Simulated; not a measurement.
# C4H8OSi: molecular dynamics

The plan is to follow the molecule's vibrations and see whether its bonds hold. The start is relaxed first. Runs: 40 steps of 2.5 fs under a Langevin thermostat at 500 K; 40 steps of 4 fs under a Langevin thermostat at 700 K; 66 steps of 0.5 fs under a Langevin thermostat at 300 K. SMILES of the start: COC=C=C[SiH3].

Method: RKS B3LYP-D4/STO-3G.

**1. The structure to begin with**

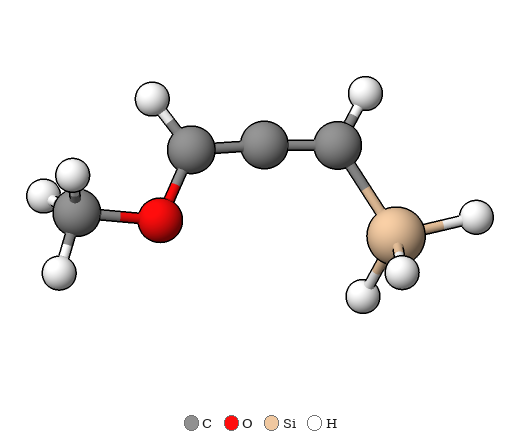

The starting structure, seen from a chosen angle (carbon grey, oxygen red, silicon light orange, hydrogen white).

Structure file:

```xyz
14

C    -0.6247   -2.4991    1.3501
O    -0.5386   -1.1403    0.8138
C     0.4299   -1.0525   -0.1238
C     0.7428    0.1174   -0.6510
C     0.8730    1.2648   -1.2006
Si   -0.1405    2.7151   -0.7048
H    -1.4600   -2.4438    2.0733
H    -0.8928   -3.1467    0.5379
H     0.2479   -2.7518    1.8903
H     1.0283   -1.9409   -0.3254
H     1.6327    1.4246   -1.9038
H     0.3273    3.8987   -1.4518
H    -1.6236    2.5037   -1.0336
H    -0.0147    3.0216    0.7584
```

**2. Preparing the start**

File input.yaml:

```yaml
crystal:
  periodic: [false, false, false]
  atoms:
    - { symbol: C, position_ang: [-0.6247, -2.4991, 1.3501] }
    - { symbol: O, position_ang: [-0.5386, -1.1403, 0.8138] }
    - { symbol: C, position_ang: [0.4299, -1.0525, -0.1238] }
    - { symbol: C, position_ang: [0.7428, 0.1174, -0.651] }
    - { symbol: C, position_ang: [0.873, 1.2648, -1.2006] }
    - { symbol: Si, position_ang: [-0.1405, 2.7151, -0.7048] }
    - { symbol: H, position_ang: [-1.46, -2.4438, 2.0733] }
    - { symbol: H, position_ang: [-0.8928, -3.1467, 0.5379] }
    - { symbol: H, position_ang: [0.2479, -2.7518, 1.8903] }
    - { symbol: H, position_ang: [1.0283, -1.9409, -0.3254] }
    - { symbol: H, position_ang: [1.6327, 1.4246, -1.9038] }
    - { symbol: H, position_ang: [0.3273, 3.8987, -1.4518] }
    - { symbol: H, position_ang: [-1.6236, 2.5037, -1.0336] }
    - { symbol: H, position_ang: [-0.0147, 3.0216, 0.7584] }
basis:
  gaussian: { orbitals: STO-3G }
hamiltonian:
  xc: b3lyp
  dispersion: d4
relax:
  f_tol: 0.02
  max_steps: 40
scf:
  lower_state_search: "off"
output:
  orbitals: {}
```

On the command line:

```console
$ dft run input.yaml --threads 1 --pin off --max-ram 2048MiB --backend cpu --events-out ev --progress --plain --runs-dir out
```

Output, shortened:

```text
Warning: RAYON_NUM_THREADS=1 ignored (pool sized by the plan → 1); use --threads N
[...]
Functional definition: B3LYP
[...]
612 factors; integrals over basis functions are off by at most 1.5e-5 eV
[...]
mean field -14025.96135734 eV, -515.4445727442 hartree, gradient 6.6e-6 eV, S^2 0.000000; 0 other end points of the search recorded, 0 dependent functions left out
[...]
reference -14025.96159617 eV, -515.4445815209 hartree; 27, 27 occupied and 15, 15 virtual orbitals, 612 factors
relax step   1: F+E_penalty+E_count = -14026.40344513 eV  Δ(F+E_penalty+E_count) = +0.000e0 eV  max|allowed force component| = 3.400e0 eV/Å  Δτ_max = 0.0000 Å  (15 SCF iters, accepted)
[...]
relax step   7: F+E_penalty+E_count = -14029.89706181 eV  Δ(F+E_penalty+E_count) = -1.543e-1 eV  max|allowed force component| = 5.598e-1 eV/Å  Δτ_max = 0.2000 Å  (19 SCF iters, accepted)
[...]
relax step  10: F+E_penalty+E_count = -14030.11669237 eV  Δ(F+E_penalty+E_count) = -4.665e-2 eV  max|allowed force component| = 3.225e-1 eV/Å  Δτ_max = 0.2000 Å  (19 SCF iters, accepted)
[...]
relax step  12: F+E_penalty+E_count = -14030.14400360 eV  Δ(F+E_penalty+E_count) = -2.731e-2 eV  max|allowed force component| = 1.377e-1 eV/Å  Δτ_max = 0.0972 Å  (18 SCF iters, accepted)
[...]
relax step  13: F+E_penalty+E_count = -14030.15319991 eV  Δ(F+E_penalty+E_count) = -9.196e-3 eV  max|allowed force component| = 2.324e-1 eV/Å  Δτ_max = 0.0974 Å  (19 SCF iters, accepted)
[...]
612 factors; integrals over basis functions are off by at most 2.4e-5 eV
```

**3. The output, continued: start relaxed**

The log, continued:

```text
mean field -14029.72841963 eV, -515.5830097299 hartree, gradient 3.0e-6 eV, S^2 0.000000; 0 other end points of the search recorded, 0 dependent functions left out
the calculation of the forces begins
reference -14029.72865768 eV, -515.5830184779 hartree; 27, 27 occupied and 15, 15 virtual orbitals, 612 factors
relax step  14: F+E_penalty+E_count = -14030.15833910 eV  Δ(F+E_penalty+E_count) = -5.139e-3 eV  max|allowed force component| = 2.894e-1 eV/Å  Δτ_max = 0.0688 Å  (20 SCF iters, accepted)
these checks for a lower state are left out or cut short: stability, starts, cluster_reference, orbital_swaps, neighbouring_geometries, increment
612 factors; integrals over basis functions are off by at most 2.2e-5 eV
mean field -14029.73991276 eV, -515.5834320948 hartree, gradient 2.8e-6 eV, S^2 0.000000; 0 other end points of the search recorded, 0 dependent functions left out
the calculation of the forces begins
reference -14029.74015010 eV, -515.5834408169 hartree; 27, 27 occupied and 15, 15 virtual orbitals, 612 factors
relax step  15: F+E_penalty+E_count = -14030.16887494 eV  Δ(F+E_penalty+E_count) = -1.054e-2 eV  max|allowed force component| = 2.018e-1 eV/Å  Δτ_max = 0.2000 Å  (18 SCF iters, accepted)
these checks for a lower state are left out or cut short: stability, starts, cluster_reference, orbital_swaps, neighbouring_geometries, increment
612 factors; integrals over basis functions are off by at most 2.1e-5 eV
mean field -14029.73827398 eV, -515.5833718707 hartree, gradient 2.9e-6 eV, S^2 0.000000; 0 other end points of the search recorded, 0 dependent functions left out
the calculation of the forces begins
reference -14029.73851032 eV, -515.5833805559 hartree; 27, 27 occupied and 15, 15 virtual orbitals, 612 factors
relax step  16: F+E_penalty+E_count = -14030.16821562 eV  Δ(F+E_penalty+E_count) = +6.593e-4 eV  max|allowed force component| = 2.601e-1 eV/Å  Δτ_max = 0.0647 Å  (20 SCF iters, rejected (line search))
these checks for a lower state are left out or cut short: stability, starts, cluster_reference, orbital_swaps, neighbouring_geometries, increment
612 factors; integrals over basis functions are off by at most 2.2e-5 eV
mean field evaluation 128: about -14029.7435 eV, gradient 1.4e-6 eV
mean field -14029.74350709 eV, -515.5835641840 hartree, gradient 2.9e-6 eV, S^2 0.000000; 0 other end points of the search recorded, 0 dependent functions left out
the calculation of the forces begins
reference -14029.74374394 eV, -515.5835728878 hartree; 27, 27 occupied and 15, 15 virtual orbitals, 612 factors
relax step  17: F+E_penalty+E_count = -14030.17290411 eV  Δ(F+E_penalty+E_count) = -4.029e-3 eV  max|allowed force component| = 4.544e-2 eV/Å  Δτ_max = 0.0313 Å  (21 SCF iters, accepted)
these checks for a lower state are left out or cut short: stability, starts, cluster_reference, orbital_swaps, neighbouring_geometries, increment
612 factors; integrals over basis functions are off by at most 2.1e-5 eV
mean field -14029.74385645 eV, -515.5835770226 hartree, gradient 3.0e-6 eV, S^2 0.000000; 0 other end points of the search recorded, 0 dependent functions left out
the calculation of the forces begins
reference -14029.74409241 eV, -515.5835856938 hartree; 27, 27 occupied and 15, 15 virtual orbitals, 612 factors
relax step  18: F+E_penalty+E_count = -14030.17325078 eV  Δ(F+E_penalty+E_count) = -3.467e-4 eV  max|allowed force component| = 4.606e-2 eV/Å  Δτ_max = 0.0628 Å  (19 SCF iters, accepted)
these checks for a lower state are left out or cut short: stability, starts, cluster_reference, orbital_swaps, neighbouring_geometries, increment
612 factors; integrals over basis functions are off by at most 2.1e-5 eV
mean field -14029.74505180 eV, -515.5836209508 hartree, gradient 2.9e-6 eV, S^2 0.000000; 0 other end points of the search recorded, 0 dependent functions left out
the calculation of the forces begins
reference -14029.74528755 eV, -515.5836296145 hartree; 27, 27 occupied and 15, 15 virtual orbitals, 612 factors
relax step  19: F+E_penalty+E_count = -14030.17438500 eV  Δ(F+E_penalty+E_count) = -1.134e-3 eV  max|allowed force component| = 6.175e-2 eV/Å  Δτ_max = 0.0456 Å  (21 SCF iters, accepted)
these checks for a lower state are left out or cut short: stability, starts, cluster_reference, orbital_swaps, neighbouring_geometries, increment
612 factors; integrals over basis functions are off by at most 2.1e-5 eV
mean field -14029.74586303 eV, -515.5836507632 hartree, gradient 2.9e-6 eV, S^2 0.000000; 0 other end points of the search recorded, 0 dependent functions left out
the calculation of the forces begins
reference -14029.74609833 eV, -515.5836594103 hartree; 27, 27 occupied and 15, 15 virtual orbitals, 612 factors
relax step  20: F+E_penalty+E_count = -14030.17538213 eV  Δ(F+E_penalty+E_count) = -9.971e-4 eV  max|allowed force component| = 6.163e-2 eV/Å  Δτ_max = 0.0379 Å  (20 SCF iters, accepted)
these checks for a lower state are left out or cut short: stability, starts, cluster_reference, orbital_swaps, neighbouring_geometries, increment
612 factors; integrals over basis functions are off by at most 2.2e-5 eV
mean field -14029.74626686 eV, -515.5836656036 hartree, gradient 2.9e-6 eV, S^2 0.000000; 0 other end points of the search recorded, 0 dependent functions left out
the calculation of the forces begins
reference -14029.74650182 eV, -515.5836742382 hartree; 27, 27 occupied and 15, 15 virtual orbitals, 612 factors
relax step  21: F+E_penalty+E_count = -14030.17577863 eV  Δ(F+E_penalty+E_count) = -3.965e-4 eV  max|allowed force component| = 7.372e-2 eV/Å  Δτ_max = 0.0414 Å  (20 SCF iters, accepted)
these checks for a lower state are left out or cut short: stability, starts, cluster_reference, orbital_swaps, neighbouring_geometries, increment
612 factors; integrals over basis functions are off by at most 2.2e-5 eV
mean field evaluation 160: about -14029.7463 eV, gradient 2.1e-1 eV
mean field -14029.74653030 eV, -515.5836752849 hartree, gradient 2.9e-6 eV, S^2 0.000000; 0 other end points of the search recorded, 0 dependent functions left out
the calculation of the forces begins
reference -14029.74676521 eV, -515.5836839177 hartree; 27, 27 occupied and 15, 15 virtual orbitals, 612 factors
relax step  22: F+E_penalty+E_count = -14030.17599176 eV  Δ(F+E_penalty+E_count) = -2.131e-4 eV  max|allowed force component| = 7.765e-2 eV/Å  Δτ_max = 0.0334 Å  (20 SCF iters, accepted)
these checks for a lower state are left out or cut short: stability, starts, cluster_reference, orbital_swaps, neighbouring_geometries, increment
612 factors; integrals over basis functions are off by at most 2.2e-5 eV
mean field -14029.74678358 eV, -515.5836845927 hartree, gradient 3.4e-6 eV, S^2 0.000000; 0 other end points of the search recorded, 0 dependent functions left out
the calculation of the forces begins
reference -14029.74701855 eV, -515.5836932278 hartree; 27, 27 occupied and 15, 15 virtual orbitals, 612 factors
relax step  23: F+E_penalty+E_count = -14030.17616703 eV  Δ(F+E_penalty+E_count) = -1.753e-4 eV  max|allowed force component| = 4.598e-2 eV/Å  Δτ_max = 0.0172 Å  (13 SCF iters, accepted)
these checks for a lower state are left out or cut short: stability, starts, cluster_reference, orbital_swaps, neighbouring_geometries, increment
612 factors; integrals over basis functions are off by at most 2.2e-5 eV
mean field -14029.74707200 eV, -515.5836951920 hartree, gradient 2.9e-6 eV, S^2 0.000000; 0 other end points of the search recorded, 0 dependent functions left out
the calculation of the forces begins
reference -14029.74730707 eV, -515.5837038305 hartree; 27, 27 occupied and 15, 15 virtual orbitals, 612 factors
relax step  24: F+E_penalty+E_count = -14030.17635014 eV  Δ(F+E_penalty+E_count) = -1.831e-4 eV  max|allowed force component| = 1.715e-2 eV/Å  Δτ_max = 0.0281 Å  (21 SCF iters, accepted)
Total energy: -14030.17658520 eV, -515.5994795109 hartree
Atom 0 at    -0.431410    -2.766310     1.367208 Å, force    -0.001945    -0.007251    -0.001901 eV/Å
Atom 1 at    -0.437850    -1.295069     1.243645 Å, force    -0.001340     0.010166    -0.002997 eV/Å
Atom 2 at     0.037896    -0.939068    -0.066884 Å, force     0.001853     0.010033    -0.012052 eV/Å
Atom 3 at     0.555772     0.252868    -0.312744 Å, force    -0.013531    -0.005371     0.017150 eV/Å
Atom 4 at     0.987950     1.462603    -0.582295 Å, force    -0.005991     0.007975    -0.016653 eV/Å
Atom 5 at    -0.131890     2.894748    -1.028386 Å, force     0.004909     0.003169     0.006777 eV/Å
Atom 6 at    -0.906161    -2.995579     2.339850 Å, force     0.003451    -0.002121     0.000101 eV/Å
Atom 7 at    -1.012150    -3.256379     0.556883 Å, force     0.000068     0.003301     0.002300 eV/Å
Atom 8 at     0.598924    -3.181660     1.363828 Å, force     0.000629    -0.002631     0.000732 eV/Å
Atom 9 at    -0.094812    -1.691554    -0.866937 Å, force     0.004671    -0.001306     0.003074 eV/Å
Atom 10 at     2.073212     1.661998    -0.547221 Å, force    -0.001095     0.002526     0.002614 eV/Å
Atom 11 at     0.253351     3.431305    -2.315293 Å, force    -0.005119    -0.007551     0.015860 eV/Å
Atom 12 at    -1.504178     2.449988    -1.082745 Å, force     0.013996     0.002887     0.000385 eV/Å
Atom 13 at    -0.001656     3.942909    -0.039909 Å, force    -0.000556    -0.013825    -0.015390 eV/Å
Dipole moment:     0.012725    -0.191584    -0.114299 e Å
Checks for a lower state left out: stability, starts, cluster_reference, orbital_swaps, neighbouring_geometries, increment
```

It took 1.7 min on 1 thread of Arm Neoverse N1, shared host; peak memory 0.12 GiB.

Relaxation path:

| step | energy from step 1 (eV) | largest force component (eV/Å) |
| --- | --- | --- |
| 1 | 0.0000 | 3.3997 |
| 2 | -1.4641 | 1.7629 |
| 3 | -2.2349 | 1.1777 |
| 4 | -2.7544 | 0.9480 |
| 5 | -3.0932 | 0.6583 |
| 6 | -3.3393 | 0.5215 |
| 7 | -3.4936 | 0.5598 |
| 8 | -3.6168 | 0.4623 |
| 9 | -3.6666 | 0.4918 |
| 10 | -3.7132 | 0.3225 |
| 11x | -3.6448 | 0.9002 |
| 12 | -3.7406 | 0.1377 |
| 13 | -3.7498 | 0.2324 |
| 14 | -3.7549 | 0.2894 |
| 15 | -3.7654 | 0.2018 |
| 16x | -3.7648 | 0.2601 |
| 17 | -3.7695 | 0.0454 |
| 18 | -3.7698 | 0.0461 |
| 19 | -3.7709 | 0.0618 |
| 20 | -3.7719 | 0.0616 |
| 21 | -3.7723 | 0.0737 |
| 22 | -3.7725 | 0.0777 |
| 23 | -3.7727 | 0.0460 |
| 24 | -3.7729 | 0.0171 |

Step 1 is the start. 2 steps were tried and not accepted (11, 16; marked x where the table lists them).

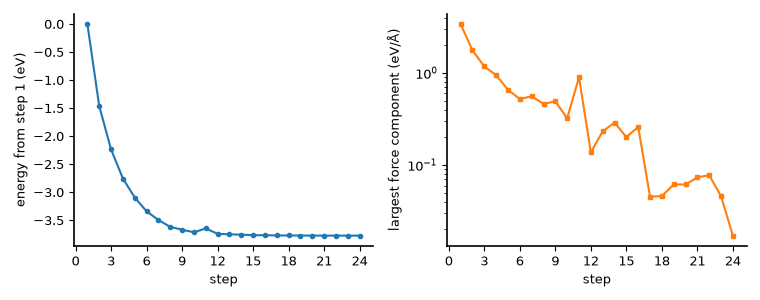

Energy and largest force along the relaxation.

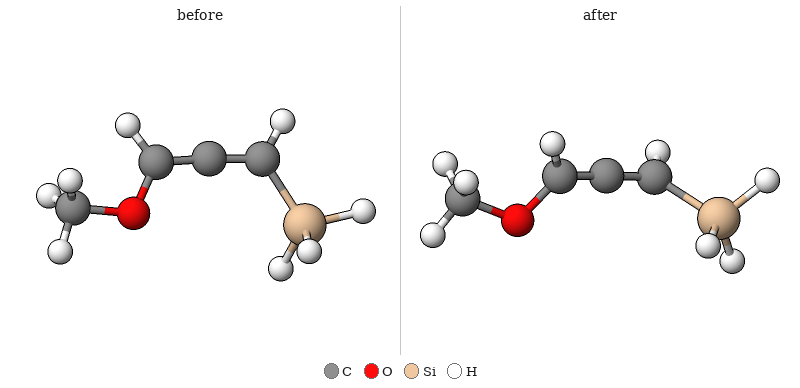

Before and after, at one scale.

After: Bond lengths: C1–O2 1.476 Å, O2–C3 1.439 Å, C3–C4 1.323 Å, C4–C5 1.313 Å, C5–Si6 1.872 Å, C1–H7 1.106 Å, C1–H8 1.111 Å, C1–H9 1.111 Å, C3–H10 1.106 Å, C5–H11 1.104 Å, Si6–H12 1.447 Å, Si6–H13 1.444 Å, Si6–H14 1.447 Å. Angles (14 of 20 angles, heavy atoms first): C1–O2–C3 108.7°, O2–C3–C4 121.4°, C3–C4–C5 176.1°, C4–C5–Si6 123.9°, O2–C1–H7 106.2°, O2–C1–H8 112.1°, O2–C1–H9 112.1°, O2–C3–H10 116.8°, C4–C3–H10 121.7°, C4–C5–H11 118.9°, Si6–C5–H11 117.2°, C5–Si6–H12 109.7°, C5–Si6–H13 110.0°, C5–Si6–H14 109.7°.

**4. Run 1**

40 steps of 2.5 fs under a Langevin thermostat at 500 K, from the relaxed start.

File input.yaml:

```yaml
crystal:
  periodic: [false, false, false]
  atoms:
    - { symbol: C, position_ang: [-0.43141, -2.76631, 1.367208] }
    - { symbol: O, position_ang: [-0.43785, -1.295069, 1.243645] }
    - { symbol: C, position_ang: [0.037896, -0.939068, -0.066884] }
    - { symbol: C, position_ang: [0.555772, 0.252868, -0.312744] }
    - { symbol: C, position_ang: [0.98795, 1.462603, -0.582295] }
    - { symbol: Si, position_ang: [-0.13189, 2.894748, -1.028386] }
    - { symbol: H, position_ang: [-0.906161, -2.995579, 2.33985] }
    - { symbol: H, position_ang: [-1.01215, -3.256379, 0.556883] }
    - { symbol: H, position_ang: [0.598924, -3.18166, 1.363828] }
    - { symbol: H, position_ang: [-0.094812, -1.691554, -0.866937] }
    - { symbol: H, position_ang: [2.073212, 1.661998, -0.547221] }
    - { symbol: H, position_ang: [0.253351, 3.431305, -2.315293] }
    - { symbol: H, position_ang: [-1.504178, 2.449988, -1.082745] }
    - { symbol: H, position_ang: [-0.001656, 3.942909, -0.039909] }
basis:
  gaussian: { orbitals: STO-3G }
hamiltonian:
  xc: b3lyp
  dispersion: d4
md:
  timestep: 2.5
  n_steps: 40
  ensemble: nvt_langevin
  temperature: 500.0
  initial_velocities: maxwell_boltzmann
  seed: 892451
  friction: 0.001
scf:
  lower_state_search: "off"
```

On the command line:

```console
$ dft run input.yaml --threads 1 --pin off --max-ram 2048MiB --backend cpu --events-out ev --progress --plain --runs-dir out
```

Output, shortened:

```text
Warning: RAYON_NUM_THREADS=1 ignored (pool sized by the plan → 1); use --threads N
[...]
[... 1 set-up line as earlier in the session ...]
[...]
616 factors; integrals over basis functions are off by at most 1.5e-5 eV
[...]
mean field -14029.74709368 eV, -515.5836959886 hartree, gradient 5.1e-6 eV, S^2 0.000000; 0 other end points of the search recorded, 0 dependent functions left out
[...]
reference -14029.74733239 eV, -515.5837047611 hartree; 27, 27 occupied and 15, 15 virtual orbitals, 616 factors
[...]
Atom 10 at     1.978199     1.681927    -0.816298 Å, force     2.809289     0.941664    -0.188580 eV/Å
Atom 11 at    -0.229737     3.061061    -2.620112 Å, force    -0.418380    -0.105975     1.175928 eV/Å
Atom 12 at    -1.718253     2.331578    -0.805912 Å, force     0.064624    -0.391760    -0.253268 eV/Å
Atom 13 at    -0.198824     3.948989    -0.395759 Å, force     0.352849     0.527593     0.179289 eV/Å
Dipole moment:     0.012172    -0.171796    -0.068217 e Å
Checks for a lower state left out: stability, starts, cluster_reference, orbital_swaps, neighbouring_geometries, increment
```

Wall time 2.5 min (1 thread of Arm Neoverse N1, shared host); peak memory 0.098 GiB.

**5. The trajectory**

The trajectory, every 3 steps (energies from step 0):

| time (fs) | T (K) | potential energy change (meV/atom) |
| --- | --- | --- |
| 0.0 | 464 | 0.0 |
| 7.5 | 200 | 56.1 |
| 15.0 | 254 | 40.1 |
| 22.5 | 178 | 49.0 |
| 30.0 | 289 | 23.9 |
| 37.5 | 201 | 45.5 |
| 45.0 | 247 | 41.0 |
| 52.5 | 225 | 33.2 |
| 60.0 | 237 | 33.2 |
| 67.5 | 171 | 42.9 |
| 75.0 | 231 | 31.9 |
| 82.5 | 199 | 41.1 |
| 90.0 | 233 | 25.9 |
| 97.5 | 196 | 44.5 |
| 100.0 | 230 | 40.9 |

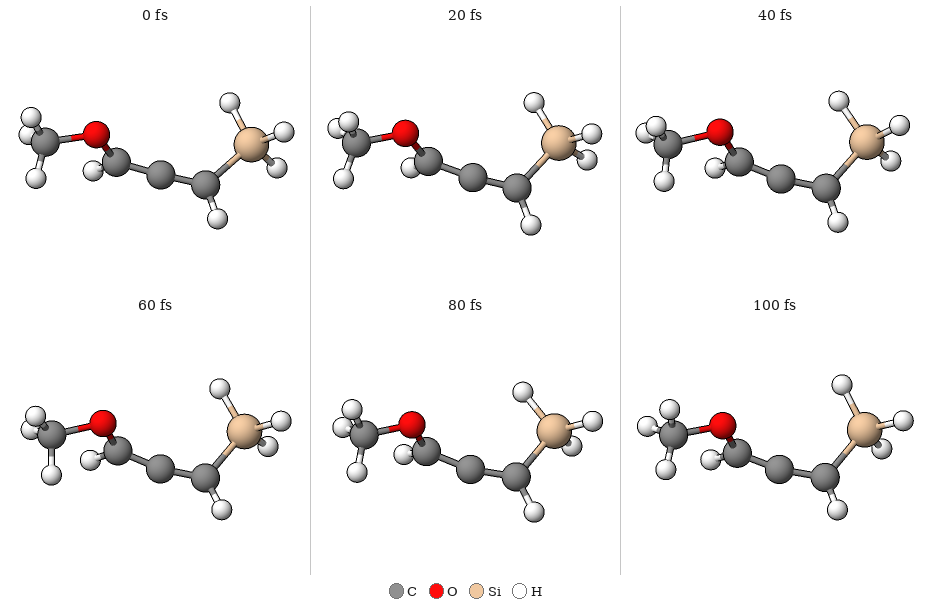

The system at six times, viewed from a chosen angle. Sticks join atoms within a bonding distance in each frame.

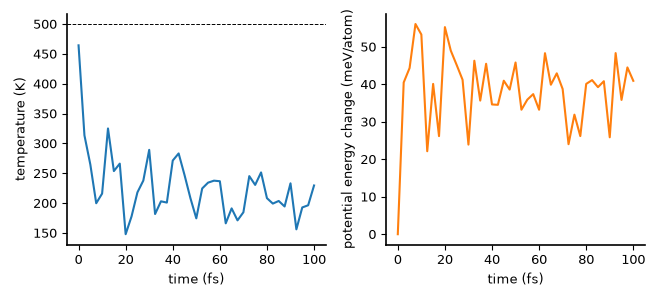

Time series of the run, each on its own scale. The dashed line is the set temperature.

[end of part 1 of 2]
